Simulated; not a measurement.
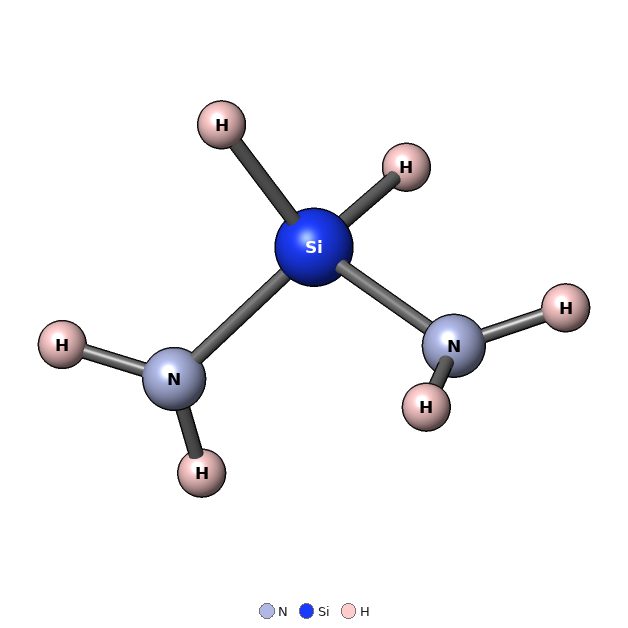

Sticks follow a distance rule. Harmonic vibrations computed with RKS PBE0-D4/def2-TZVP at a stationary point of the same level.

### Is this a minimum or a saddle point?

A minimum: no imaginary frequency, and the lowest mode lies at 206 cm⁻¹.

### List the wavenumbers.

21 modes: 206, 252, 334, 348, 422, 599, 682, 814, 821, 889, 900, 981, 987, 1574, 1577, 2172, 2187, 3612, 3614, 3712, 3713 cm⁻¹.

Cost: the PBE0-D4/def2-TZVP vibrational analysis behind this (9 atoms in its input) needed 53 s of wall time on 2 threads of AMD EPYC 7R13. The host was shared, and the program was a development build.
